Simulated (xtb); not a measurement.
# Geometry relaxation of C$_{2}$H$_{4}$Cl$_{2}$Ge (part 1 of 5)

C$_{2}$H$_{4}$Cl$_{2}$Ge, SMILES C=[C](Cl)[GeH2][Cl], computed with GFN1-xTB (xtb 6.7.1).

The geometry comes from this level: GFN2-xTB.

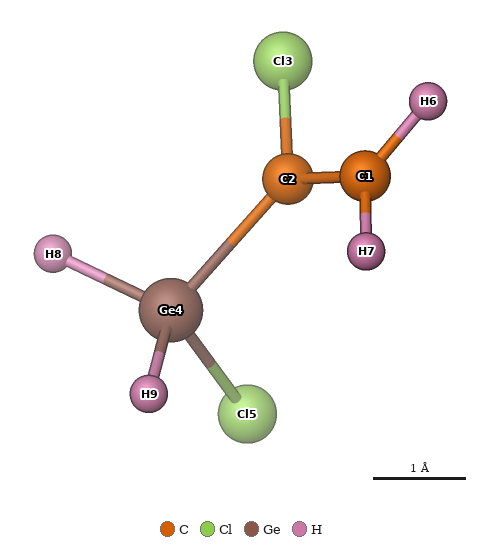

The structure as given in the input (ball-and-stick view, seen at a tilt; atoms are numbered from 1 in the order of the input). Sticks mark near contacts. Bond lengths as drawn: Cl–Ge 2.09 Å, C–C 1.32 Å, C–Cl 1.73 Å, C–Ge 1.97 Å, C–H 1.08 Å and Ge–H 1.51 Å.

The input (struc.xyz):
```
9

C      1.15977000     0.97347000     0.68008000
C      0.08822000     0.20201000     0.66866000
Cl    -0.90829000     0.03142000     2.06694000
Ge    -0.62564000    -0.83829000    -0.84142000
Cl    -2.24179000     0.22100000    -1.65037000
H      1.47708000     1.53024000     1.54695000
H      1.75855000     1.06003000    -0.21184000
H     -1.13208000    -2.16592000    -0.34163000
H      0.42418000    -1.01398000    -1.91736000
```

Hardware: 1 thread of Intel Xeon (Sapphire Rapids), 192 GiB of memory available, shared host.

Run as:
```bash
xtb struc.xyz --ohess vtight --gfn 1 > out.txt
```

Output:
```
* xtb version 6.7.1
   ID    Z sym.   atoms
    1    6 C      1, 2
    2   17 Cl     3, 5
    3   32 Ge     4
    4    1 H      6-9

           -------------------------------------------------
          |                Calculation Setup                |
           -------------------------------------------------

          program call               : xtb struc.xyz --ohess vtight --gfn 1
          coordinate file            : struc.xyz
          omp threads                :                     1

           -------------------------------------------------
          |                 G F N 1 - x T B                 |
           -------------------------------------------------

      * Hamiltonian:
        H0-scaling (s, p, d)           1.850000    2.250000    2.000000
        zeta-weighting                 0.000000
      * Dispersion:
        s8                             2.400000
        a1                             0.630000
        a2                             5.000000
        s9                             0.000000
      * Repulsion:
        kExp                           1.500000
        rExp                           1.000000
      * Coulomb:
        alpha                          2.000000
        third order                    atomic
        anisotropic                    false
      * Halogen bond correction:
        rad-scale                      1.300000
        damping                        0.440000

          ...................................................
          :                      SETUP                      :
          :.................................................:
          :  # basis functions                  46          :
          :  # atomic orbitals                  43          :
          :  # shells                           21          :
          :  # electrons                        30          :
          :  # halogen bonds                     0          :
          :  max. iterations                   250          :
          :  Hamiltonian                  GFN1-xTB          :
          :  restarted?                      false          :
          :  GBSA solvation                  false          :
          :  PC potential                    false          :
          :  electronic temp.          300.0000000     K    :
          :  accuracy                    1.0000000          :
          :  -> integral cutoff          0.2500000E+02      :
          :  -> integral neglect         0.1000000E-07      :
          :  -> SCF convergence          0.1000000E-05 Eh   :
          :  -> wf. convergence          0.2000000E-04 e    :
          :  Broyden damping             0.4000000          :
          :  net charge                          0          :
          :  unpaired electrons                  0          :
          ...................................................

 iter      E             dE          RMSdq      gap      omega  full diag
   1    -16.6657829 -0.166658E+02  0.687E+00    4.94       0.0  T
   2    -16.6925998 -0.268169E-01  0.415E+00    4.75       1.0  T
   3    -16.6562341  0.363657E-01  0.182E+00    4.64       1.0  T
   4    -16.6979186 -0.416845E-01  0.424E-01    4.81       1.0  T
   5    -16.7007985 -0.287991E-02  0.203E-01    4.80       1.0  T
   6    -16.7014789 -0.680370E-03  0.313E-02    4.81       1.1  T
   7    -16.7014809 -0.206525E-05  0.863E-03    4.80       3.9  T
   8    -16.7014813 -0.339389E-06  0.139E-03    4.80      23.9  T
   9    -16.7014813 -0.220328E-08  0.428E-04    4.80      77.9  T
  10    -16.7014813 -0.336630E-08  0.649E-05    4.80     513.4  T
  11    -16.7014813 -0.467715E-10  0.812E-06    4.80    4107.0  T

   *** convergence criteria satisfied after 11 iterations ***

         #    Occupation            Energy/Eh            Energy/eV
      -------------------------------------------------------------
         1        2.0000           -0.9210083             -25.0619
       ...           ...                  ...                  ...
         9        2.0000           -0.5002451             -13.6124
        10        2.0000           -0.4937101             -13.4345
        11        2.0000           -0.4932110             -13.4210
        12        2.0000           -0.4792803             -13.0419
        13        2.0000           -0.4668856             -12.7046
        14        2.0000           -0.4393267             -11.9547
        15        2.0000           -0.4383848             -11.9291 (HOMO)
        16                         -0.2618458              -7.1252 (LUMO)
        17                         -0.1991524              -5.4192
        18                         -0.1890317              -5.1438
        19                         -0.1589882              -4.3263
        20                         -0.1555776              -4.2335
       ...                                ...                  ...
        43                          0.6067246              16.5098
      -------------------------------------------------------------
                  HL-Gap            0.1765390 Eh            4.8039 eV
             Fermi-level           -0.3501153 Eh           -9.5271 eV

 SCC (total)                   0 d,  0 h,  0 min,  0.014 sec
 SCC setup                      ...        0 min,  0.000 sec (  0.626%)
 Dispersion                     ...        0 min,  0.000 sec (  0.257%)
 classical contributions        ...        0 min,  0.000 sec (  0.115%)
 integral evaluation            ...        0 min,  0.003 sec ( 25.715%)
 iterations                     ...        0 min,  0.004 sec ( 29.626%)
 molecular gradient             ...        0 min,  0.006 sec ( 42.042%)
 printout                       ...        0 min,  0.000 sec (  1.525%)

         :::::::::::::::::::::::::::::::::::::::::::::::::::::
         ::                     SUMMARY                     ::
         :::::::::::::::::::::::::::::::::::::::::::::::::::::
         :: total energy             -16.581516691884 Eh    ::
         :: gradient norm              0.030102152159 Eh/a0 ::
         :: HOMO-LUMO gap              4.803871742636 eV    ::
         ::.................................................::
         :: SCC energy               -16.701481291626 Eh    ::
         :: -> electrostatic           0.010767083847 Eh    ::
         :: repulsion energy           0.123994248348 Eh    ::
         :: dispersion energy         -0.004029648606 Eh    ::
         :: halogen bond corr.         0.000000000000 Eh    ::
         :: add. restraining           0.000000000000 Eh    ::
         :: total charge               0.000000000000 e     ::
         :::::::::::::::::::::::::::::::::::::::::::::::::::::

      -----------------------------------------------------------
     |                   =====================                   |
     |                        A N C O P T                        |
     |                   =====================                   |
     |               Approximate Normal Coordinate               |
     |                Rational Function Optimizer                |
      -----------------------------------------------------------
      -----------------------------------------------------------
     |                   =====================                   |
     |                        A N C O P T                        |
     |                   =====================                   |
     |               Approximate Normal Coordinate               |
     |                Rational Function Optimizer                |
      -----------------------------------------------------------

          ...................................................
          :                      SETUP                      :
          :.................................................:
          :   optimization level         verytight          :
          :   max. optcycles                   200          :
          :   ANC micro-cycles                  20          :
          :   degrees of freedom                21          :
          :.................................................:
          :   RF solver                   davidson          :
          :   write xtbopt.log                true          :
          :   linear?                        false          :
          :   energy convergence         0.1000000E-06 Eh   :
          :   grad. convergence          0.2000000E-03 Eh/α :
          :   maxmium RF displ.          1.0000000          :
          :   Hlow (freq-cutoff)         0.1000000E-01      :
          :   Hmax (freq-cutoff)         5.0000000          :
          :   S6 in model hess.         20.0000000          :
          ...................................................

generating ANC from exact Hessian ...
Using Lindh-Hessian (1995)
 Shifting diagonal of input Hessian by    8.7163866691691242E-003
 Lowest  eigenvalues of input Hessian
    0.000000    0.000000    0.000000    0.000000    0.000000    0.000000
    0.010000    0.011645    0.013893    0.015639    0.016268    0.020061
    0.024693    0.031258    0.031533    0.063245    0.077542    0.128569
 Highest eigenvalues
    0.406389    0.501647    0.640396    1.067297    1.398056    1.871565

........................................................................
.............................. CYCLE    1 ..............................
........................................................................

 iter      E             dE          RMSdq      gap      omega  full diag
   1    -16.7014813 -0.167015E+02  0.203E-06    4.80       0.0  T
   2    -16.7014813 -0.355271E-14  0.138E-06    4.80   24084.4  T
   3    -16.7014813 -0.426326E-13  0.620E-07    4.80   53732.8  T
     SCC iter.                  ...        0 min,  0.001 sec
     gradient                   ...        0 min,  0.006 sec
 * total energy  :   -16.5815167 Eh     change       -0.1207923E-12 Eh
   gradient norm :     0.0301020 Eh/α   predicted     0.0000000E+00 (-100.00%)
   displ. norm   :     0.1123535 α      lambda       -0.2410999E-02
   maximum displ.:     0.0562414 α      in ANC's #16, #7, #15, ...

........................................................................
.............................. CYCLE    2 ..............................
........................................................................

 iter      E             dE          RMSdq      gap      omega  full diag
   1    -16.7024060 -0.167024E+02  0.115E-01    4.75       0.0  T
   2    -16.7024469 -0.409665E-04  0.566E-02    4.75       1.0  T
   3    -16.7024981 -0.512209E-04  0.326E-02    4.75       1.0  T
   4    -16.7025201 -0.219124E-04  0.439E-03    4.75       7.6  T
   5    -16.7025202 -0.152833E-06  0.233E-03    4.75      14.3  T
   6    -16.7025202 -0.108087E-07  0.101E-03    4.75      33.1  T
   7    -16.7025202 -0.427129E-08  0.114E-04    4.75     292.8  T
   8    -16.7025202 -0.350795E-10  0.231E-05    4.75    1441.5  T
     SCC iter.                  ...        0 min,  0.003 sec
     gradient                   ...        0 min,  0.006 sec
 * total energy  :   -16.5828332 Eh     change       -0.1316516E-02 Eh
   gradient norm :     0.0062733 Eh/α   predicted    -0.1220716E-02 (  -7.28%)
   displ. norm   :     0.0806131 α      lambda       -0.2612358E-03
   maximum displ.:     0.0434636 α      in ANC's #3, #7, #5, ...

........................................................................
.............................. CYCLE    3 ..............................
........................................................................

 iter      E             dE          RMSdq      gap      omega  full diag
   1    -16.7038312 -0.167038E+02  0.304E-02    4.73       0.0  T
   2    -16.7038330 -0.183845E-05  0.206E-02    4.73       1.6  T
   3    -16.7038386 -0.560335E-05  0.935E-03    4.73       3.6  T
   4    -16.7038395 -0.907871E-06  0.281E-03    4.73      11.8  T
   5    -16.7038396 -0.620646E-07  0.952E-04    4.73      35.0  T
   6    -16.7038396 -0.143164E-08  0.323E-04    4.73     103.2  T
   7    -16.7038396 -0.482281E-10  0.858E-05    4.73     388.4  T
   8    -16.7038396 -0.324292E-10  0.188E-06    4.73   17694.9  T
     SCC iter.                  ...        0 min,  0.002 sec
     gradient                   ...        0 min,  0.006 sec
 * total energy  :   -16.5829380 Eh     change       -0.1048017E-03 Eh
   gradient norm :     0.0019083 Eh/α   predicted    -0.1314675E-03 (  25.44%)
   displ. norm   :     0.0693898 α      lambda       -0.4697266E-04
   maximum displ.:     0.0366066 α      in ANC's #5, #1, #3, ...

........................................................................
.............................. CYCLE    4 ..............................
........................................................................

 iter      E             dE          RMSdq      gap      omega  full diag
   1    -16.7038065 -0.167038E+02  0.222E-02    4.74       0.0  T
   2    -16.7038084 -0.185702E-05  0.814E-03    4.74       4.1  T
   3    -16.7038085 -0.927584E-07  0.377E-03    4.74       8.8  T
   4    -16.7038085 -0.611656E-07  0.100E-03    4.74      33.3  T
   5    -16.7038086 -0.195284E-07  0.828E-04    4.74      40.3  T
   6    -16.7038086 -0.795453E-08  0.219E-04    4.74     152.1  T
   7    -16.7038086 -0.564420E-10  0.295E-05    4.74    1128.2  T
   8    -16.7038086 -0.703082E-11  0.203E-06    4.74   16424.1  T
     SCC iter.                  ...        0 min,  0.003 sec
     gradient                   ...        0 min,  0.006 sec
 * total energy  :   -16.5829575 Eh     change       -0.1952426E-04 Eh
   gradient norm :     0.0013572 Eh/α   predicted    -0.2353599E-04 (  20.55%)
   displ. norm   :     0.0405466 α      lambda       -0.2076314E-04
   maximum displ.:     0.0309342 α      in ANC's #1, #6, #5, ...

........................................................................
.............................. CYCLE    5 ..............................
........................................................................

 iter      E             dE          RMSdq      gap      omega  full diag
   1    -16.7035629 -0.167036E+02  0.802E-03    4.74       0.0  T
   2    -16.7035633 -0.378979E-06  0.591E-03    4.74       5.6  T
   3    -16.7035636 -0.266823E-06  0.202E-03    4.74      16.5  T
   4    -16.7035636 -0.286838E-07  0.156E-03    4.74      21.4  T
   5    -16.7035636 -0.252688E-07  0.320E-04    4.74     104.1  T
   6    -16.7035636 -0.958664E-10  0.131E-04    4.74     254.2  T
   7    -16.7035636 -0.127258E-10  0.147E-05    4.74    2270.3  T
     SCC iter.                  ...        0 min,  0.002 sec
     gradient                   ...        0 min,  0.005 sec
 * total energy  :   -16.5829755 Eh     change       -0.1791719E-04 Eh
   gradient norm :     0.0008148 Eh/α   predicted    -0.1039114E-04 ( -42.00%)
   displ. norm   :     0.0403449 α      lambda       -0.8408801E-05
   maximum displ.:     0.0383247 α      in ANC's #1, #7, #3, ...

........................................................................
.............................. CYCLE    6 ..............................
........................................................................
```

The xtb run behind this (9 atoms in its input) needed 0.98 s of wall time on one thread of Intel Xeon Platinum 8488C (Sapphire Rapids). The machine was shared, so the time is rough.
